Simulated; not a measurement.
**Geometry relaxation, with input and output: BNH₄F (part 1 of 2)**

- system: BNH₄F, multiplicity 2
- method: UKS r2SCAN-D4/def2-SVP

The run did not end well. The input holds or restrains some coordinates. It belongs to a series of runs on one base structure; here: pulled along the bonds that form and break, towards end A.

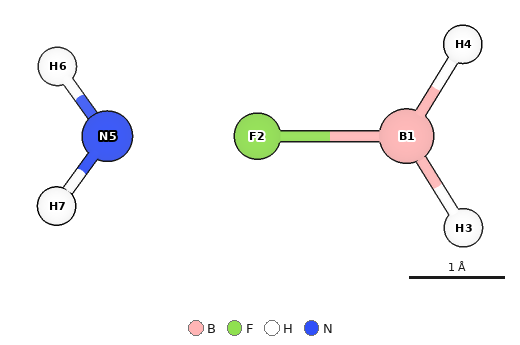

Fig. 1: The structure as given in the input (ball-and-stick view, seen on its broad side; atoms are numbered from 1 in the order of the input). Bond lengths as drawn: B–F 1.57 Å, B–H 1.19 Å and H–N 1.06 Å.

Input:
```yaml
crystal:
  periodic: [false, false, false]
  atoms:
    - { symbol: B, position_ang: [0.0, 0.0, 0.0] }
    - { symbol: F, position_ang: [0.0, 0.0, 1.57] }
    - { symbol: H, position_ang: [1.0305, 0.0, -0.595] }
    - { symbol: H, position_ang: [-1.0305, 0.0, -0.595] }
    - { symbol: "N", position_ang: [0.0, 0.0, 3.15] }
    - { symbol: H, position_ang: [-0.496, -0.7725, 3.68] }
    - { symbol: H, position_ang: [0.496, 0.7725, 3.68] }
magnetization:
  spin_polarized: true
  initial_magnetization: 1
basis:
  gaussian: { orbitals: def2-SVP }
hamiltonian:
  xc: r2scan
  dispersion: d4
relax:
  f_tol: 0.15
  max_steps: 25
  restrain:
    - { distance: [1, 4], at: 2.48, k: 30.0 }
    - { distance: [0, 1], at: 1.32, k: 30.0 }
output:
  orbitals: {}
```

Launched with:
```bash
dft run input.yaml --threads 2 --pin off --max-ram 3072MiB --backend cpu --events-out ev --progress --plain --runs-dir out
```

Log:
```
The last accepted step is kept in [file] (removed where the run ends without a failure and the disk answers)
Engine: dft, x86_64-unknown-linux-gnu
Functional definition: r2SCAN
  parameter k0 = 0.174
  parameter k1 = 0.065
  parameter a1 = 4.9479
  exchange = r2scan_x(k0 = k0, k1 = k1, a1 = a1)
  correlation = r2scan_c
706 factors; their error is unknown
mean field evaluation 1: about -4931.2787 eV, gradient 3.3e1 eV
mean field evaluation 2: about -4866.7019 eV, gradient 9.0e1 eV
mean field evaluation 4: about -4935.6820 eV, gradient 6.6e0 eV
mean field evaluation 8: about -4935.9170 eV, gradient 1.9e-1 eV
mean field evaluation 16: about -4935.8914 eV, gradient 6.9e-4 eV
mean field evaluation 32: about -4933.8085 eV, gradient 2.0e-5 eV
mean field evaluation 64: about -4933.8639 eV, gradient 1.1e0 eV
mean field evaluation 96: about -4935.1609 eV, gradient 3.1e0 eV
mean field -4935.89140256 eV, -181.3906633766 hartree, gradient 1.6e-5 eV, S^2 0.756024; 8 other end points of the search recorded, 0 dependent functions left out
the calculation of the forces begins
reference -4935.89141363 eV, -181.3906637837 hartree; 13, 12 occupied and 49, 50 virtual orbitals, 706 factors
relax step   1: F+E_penalty+E_count = -4935.90595998 eV  Δ(F+E_penalty+E_count) = +0.000e0 eV  max|allowed force component| = 1.003e1 eV/Å  E_restraint = 13.08750000 eV  max|allowed force component, restraints' pulls added| = 4.453e1 eV/Å  Δτ_max = 0.0000 Å  (301 SCF iters, accepted)
  distance F 1 - N 4 = 1.5800 Å
  distance B 0 - F 1 = 1.5700 Å
these checks for a lower state are left out or cut short: starts, cluster_reference, orbital_swaps, neighbouring_geometries, increment
706 factors; their error is unknown
mean field -4938.27010031 eV, -181.4780789066 hartree, gradient 8.0e-6 eV, S^2 0.753133; 0 other end points of the search recorded, 0 dependent functions left out
[... from here on the field's lines of each further geometry are left out, up to the last ...]
relax step   2: F+E_penalty+E_count = -4938.28455575 eV  Δ(F+E_penalty+E_count) = -2.379e0 eV  max|allowed force component| = 4.942e0 eV/Å  E_restraint = 4.57022617 eV  max|allowed force component, restraints' pulls added| = 2.369e1 eV/Å  Δτ_max = 0.1979 Å  (49 SCF iters, accepted)
relax step   3: F+E_penalty+E_count = -4938.81155572 eV  Δ(F+E_penalty+E_count) = -5.270e-1 eV  max|allowed force component| = 3.842e0 eV/Å  E_restraint = 0.53853608 eV  max|allowed force component, restraints' pulls added| = 6.388e0 eV/Å  Δτ_max = 0.1959 Å  (124 SCF iters, accepted)
relax step   4: F+E_penalty+E_count = -4939.19438387 eV  Δ(F+E_penalty+E_count) = -3.828e-1 eV  max|allowed force component| = 2.194e0 eV/Å  E_restraint = 0.06749798 eV  max|allowed force component, restraints' pulls added| = 2.590e0 eV/Å  Δτ_max = 0.0983 Å  (47 SCF iters, accepted)
relax step   5: F+E_penalty+E_count = -4939.78828351 eV  Δ(F+E_penalty+E_count) = -5.939e-1 eV  max|allowed force component| = 1.596e0 eV/Å  E_restraint = 0.01651563 eV  max|allowed force component, restraints' pulls added| = 1.499e0 eV/Å  Δτ_max = 0.1297 Å  (46 SCF iters, accepted)
relax step   6: F+E_penalty+E_count = -4940.28507170 eV  Δ(F+E_penalty+E_count) = -4.968e-1 eV  max|allowed force component| = 1.252e0 eV/Å  E_restraint = 0.02235961 eV  max|allowed force component, restraints' pulls added| = 1.252e0 eV/Å  Δτ_max = 0.1995 Å  (38 SCF iters, accepted)
relax step   7: F+E_penalty+E_count = -4940.24274928 eV  Δ(F+E_penalty+E_count) = +4.232e-2 eV  max|allowed force component| = 2.388e0 eV/Å  E_restraint = 0.04759232 eV  max|allowed force component, restraints' pulls added| = 2.660e0 eV/Å  Δτ_max = 0.1947 Å  (38 SCF iters, rejected (line search))
relax step   8: F+E_penalty+E_count = -4940.37394444 eV  Δ(F+E_penalty+E_count) = -8.887e-2 eV  max|allowed force component| = 9.167e-1 eV/Å  E_restraint = 0.00835247 eV  max|allowed force component, restraints' pulls added| = 5.763e-1 eV/Å  Δτ_max = 0.0944 Å  (37 SCF iters, accepted)
relax step   9: F+E_penalty+E_count = -4940.41126578 eV  Δ(F+E_penalty+E_count) = -3.732e-2 eV  max|allowed force component| = 6.428e-1 eV/Å  E_restraint = 0.00402348 eV  max|allowed force component, restraints' pulls added| = 3.025e-1 eV/Å  Δτ_max = 0.1000 Å  (34 SCF iters, accepted)
relax step  10: F+E_penalty+E_count = -4940.44190369 eV  Δ(F+E_penalty+E_count) = -3.064e-2 eV  max|allowed force component| = 4.465e-1 eV/Å  E_restraint = 0.00350318 eV  max|allowed force component, restraints' pulls added| = 4.059e-1 eV/Å  Δτ_max = 0.1486 Å  (39 SCF iters, accepted)
relax step  11: F+E_penalty+E_count = -4940.43304348 eV  Δ(F+E_penalty+E_count) = +8.860e-3 eV  max|allowed force component| = 1.063e0 eV/Å  E_restraint = 0.00177362 eV  max|allowed force component, restraints' pulls added| = 1.123e0 eV/Å  Δτ_max = 0.1932 Å  (38 SCF iters, rejected (line search))
relax step  12: F+E_penalty+E_count = -4940.45536717 eV  Δ(F+E_penalty+E_count) = -1.346e-2 eV  max|allowed force component| = 3.663e-1 eV/Å  E_restraint = 0.00206175 eV  max|allowed force component, restraints' pulls added| = 1.346e-1 eV/Å  Δτ_max = 0.0966 Å  (35 SCF iters, accepted)
relax step  13: F+E_penalty+E_count = -4940.46507862 eV  Δ(F+E_penalty+E_count) = -9.711e-3 eV  max|allowed force component| = 4.419e-1 eV/Å  E_restraint = 0.00466608 eV  max|allowed force component, restraints' pulls added| = 2.931e-1 eV/Å  Δτ_max = 0.0987 Å  (34 SCF iters, accepted)
relax step  14: F+E_penalty+E_count = -4940.47033842 eV  Δ(F+E_penalty+E_count) = -5.260e-3 eV  max|allowed force component| = 3.405e-1 eV/Å  E_restraint = 0.00273812 eV  max|allowed force component, restraints' pulls added| = 1.581e-1 eV/Å  Δτ_max = 0.0947 Å  (33 SCF iters, accepted)
relax step  15: F+E_penalty+E_count = -4940.42786786 eV  Δ(F+E_penalty+E_count) = +4.247e-2 eV  max|allowed force component| = 1.335e0 eV/Å  E_restraint = 0.01846629 eV  max|allowed force component, restraints' pulls added| = 1.639e0 eV/Å  Δτ_max = 0.1950 Å  (40 SCF iters, rejected (line search))
relax step  16: F+E_penalty+E_count = -4940.47737006 eV  Δ(F+E_penalty+E_count) = -7.032e-3 eV  max|allowed force component| = 2.748e-1 eV/Å  E_restraint = 0.00232415 eV  max|allowed force component, restraints' pulls added| = 1.116e-1 eV/Å  Δτ_max = 0.0975 Å  (35 SCF iters, accepted)
relax step  17: F+E_penalty+E_count = -4940.48559846 eV  Δ(F+E_penalty+E_count) = -8.228e-3 eV  max|allowed force component| = 3.530e-1 eV/Å  E_restraint = 0.00458120 eV  max|allowed force component, restraints' pulls added| = 3.242e-1 eV/Å  Δτ_max = 0.0974 Å  (34 SCF iters, accepted)
relax step  18: F+E_penalty+E_count = -4940.49397174 eV  Δ(F+E_penalty+E_count) = -8.373e-3 eV  max|allowed force component| = 3.342e-1 eV/Å  E_restraint = 0.00277938 eV  max|allowed force component, restraints' pulls added| = 2.020e-1 eV/Å  Δτ_max = 0.0789 Å  (33 SCF iters, accepted)
relax step  19: F+E_penalty+E_count = -4940.50906761 eV  Δ(F+E_penalty+E_count) = -1.510e-2 eV  max|allowed force component| = 2.524e-1 eV/Å  E_restraint = 0.00131736 eV  max|allowed force component, restraints' pulls added| = 1.001e-1 eV/Å  Δτ_max = 0.1151 Å  (36 SCF iters, accepted)
relax step  20: F+E_penalty+E_count = -4940.53204115 eV  Δ(F+E_penalty+E_count) = -2.297e-2 eV  max|allowed force component| = 1.116e0 eV/Å  E_restraint = 0.03789006 eV  max|allowed force component, restraints' pulls added| = 1.610e0 eV/Å  Δτ_max = 0.1914 Å  (40 SCF iters, rejected (line search))
relax step  21: F+E_penalty+E_count = -4940.52255228 eV  Δ(F+E_penalty+E_count) = -1.348e-2 eV  max|allowed force component| = 3.372e-1 eV/Å  E_restraint = 0.00206751 eV  max|allowed force component, restraints' pulls added| = 4.499e-1 eV/Å  Δτ_max = 0.0925 Å  (36 SCF iters, accepted)
relax step  22: F+E_penalty+E_count = -4940.49392493 eV  Δ(F+E_penalty+E_count) = +2.863e-2 eV  max|allowed force component| = 8.750e-1 eV/Å  E_restraint = 0.00304069 eV  max|allowed force component, restraints' pulls added| = 9.519e-1 eV/Å  Δτ_max = 0.0989 Å  (35 SCF iters, rejected (line search))
relax step  23: F+E_penalty+E_count = -4940.53593718 eV  Δ(F+E_penalty+E_count) = -1.338e-2 eV  max|allowed force component| = 2.989e-1 eV/Å  E_restraint = 0.00225407 eV  max|allowed force component, restraints' pulls added| = 1.819e-1 eV/Å  Δτ_max = 0.0482 Å  (37 SCF iters, accepted)
the calculation of the forces begins
reference -4940.53548016 eV, -181.5613300806 hartree; 13, 12 occupied and 49, 50 virtual orbitals, 706 factors
relax step  24: F+E_penalty+E_count = -4940.55053042 eV  Δ(F+E_penalty+E_count) = -1.459e-2 eV  max|allowed force component| = 2.936e-1 eV/Å  E_restraint = 0.00339457 eV  max|allowed force component, restraints' pulls added| = 2.276e-1 eV/Å  Δτ_max = 0.0489 Å  (36 SCF iters, accepted)
  distance F 1 - N 4 = 2.4932 Å
  distance B 0 - F 1 = 1.3272 Å
these checks for a lower state are left out or cut short: starts, cluster_reference, orbital_swaps, neighbouring_geometries, increment
706 factors; their error is unknown
mean field -4940.55870483 eV, -181.5621835716 hartree, gradient 1.8e-5 eV, S^2 0.754286; 0 other end points of the search recorded, 0 dependent functions left out
the calculation of the forces begins
reference -4940.55871487 eV, -181.5621839405 hartree; 13, 12 occupied and 49, 50 virtual orbitals, 706 factors
relax step  25: F+E_penalty+E_count = -4940.57392868 eV  Δ(F+E_penalty+E_count) = -2.340e-2 eV  max|allowed force component| = 2.809e-1 eV/Å  E_restraint = 0.00302630 eV  max|allowed force component, restraints' pulls added| = 2.161e-1 eV/Å  Δτ_max = 0.0733 Å  (33 SCF iters, accepted)
  distance F 1 - N 4 = 2.4928 Å
  distance B 0 - F 1 = 1.3261 Å
```

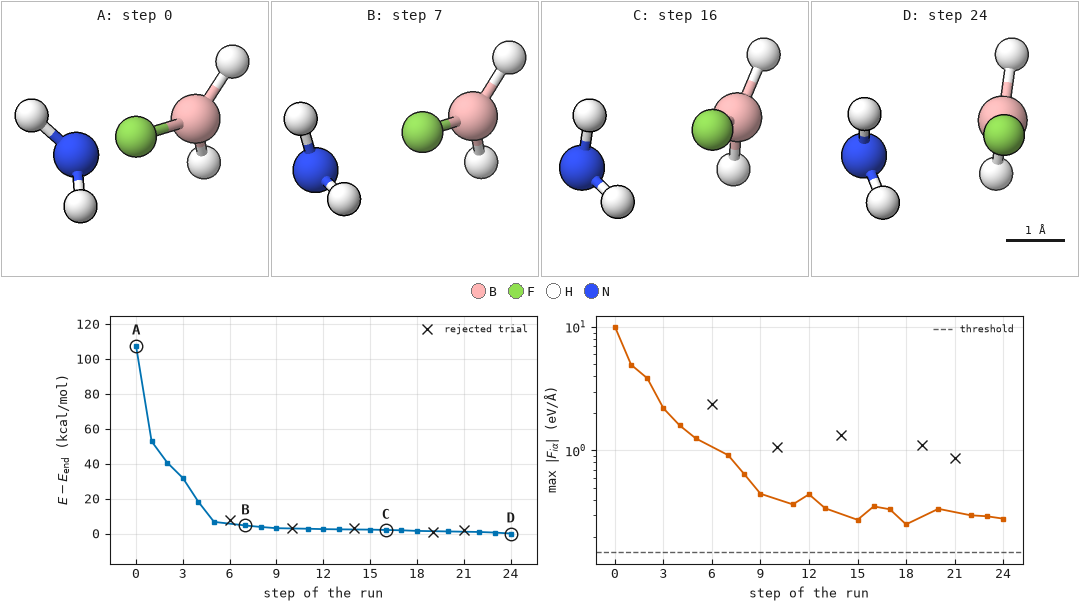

Fig. 2: Frames of the restrained relaxation (ball-and-stick view, seen at a tilt) above the curves, on which the letters mark them (the first geometry is step 0 here and step 1 in the log).

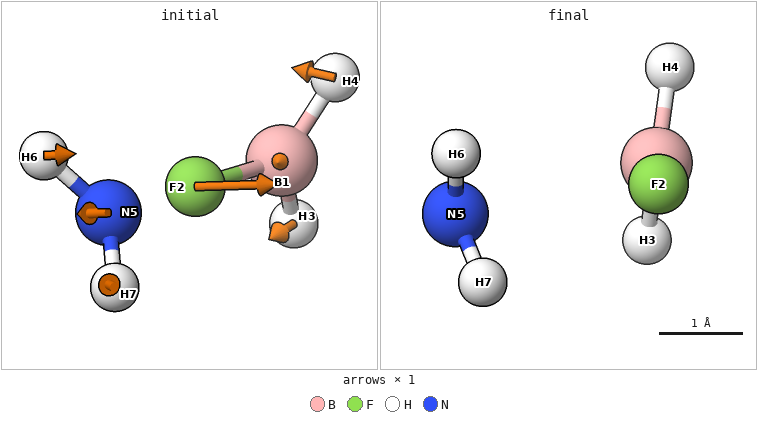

Fig. 3: Before (left) and after (right) the restrained relaxation, at one scale (ball-and-stick view, seen at a tilt). The orange arrows give the displacements, at true length. The relaxation stopped without meeting its thresholds, so the last structure isn't shown to be converged. Over 24 geometry steps the energy falls by 107.6 kcal/mol. The largest force component goes from 10 to 0.28 eV/Å. The line search rejected the trial steps at points 6, 10, 14, 19, 21 (counted from 0) and went back. The largest move after the best rigid fit is that of F2, 1.09 Å. Largest moves by element: F 1.09 Å, N 0.59 Å, H 0.57 Å, B 0.23 Å. Among the contacts that change: B1–F2 1.570 → 1.326 Å, N5–H6 1.060 → 1.038 Å, B1–H3 1.190 → 1.207 Å. Among the angles that change: H6–N5–H7 120.0° → 100.4°, H3–B1–H4 120.0° → 124.2°. (Atoms are counted from 1 in the order of the input.)

The r2SCAN-D4/def2-SVP relaxation behind this (7 atoms in its input) lasted 30 s of wall time on 2 threads of Intel Xeon 6975P-C (Granite Rapids), with a peak memory of 0.2 GiB. The host was shared, so the time is rough. The program was a development build.
